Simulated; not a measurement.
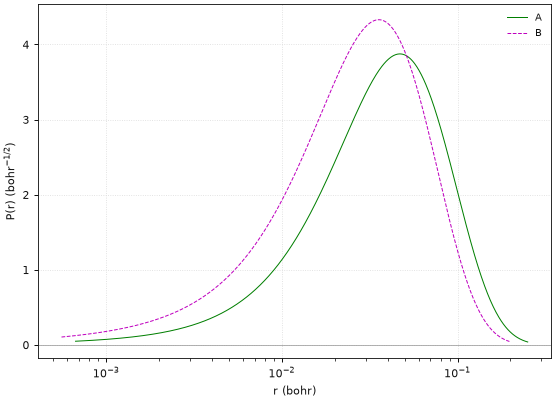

Two nuclei with the same 5 electrons, [He] 2s2 2p1 (2p1/2: 1), were computed: Re⁷⁰⁺; Th⁸⁵⁺. Computed with the in-house radial solver: Dirac Kohn-Sham, PBEsol, spin-unpolarised, spherical densities, finite nucleus.

The plot shows P(r) = r R(r) of the 2p1/2 orbital in both runs (large components where relativistic).

**Assign A and B.**

A is Re⁷⁰⁺ (⟨r⟩ = 0.0596 bohr, eigenvalue −19.26 keV); B is Th⁸⁵⁺ (⟨r⟩ = 0.0456 bohr, eigenvalue −29.80 keV). The larger nuclear charge pulls the orbital in.

Two timed runs behind this took 0.03 s of wall time each, on one thread (processor not recorded).
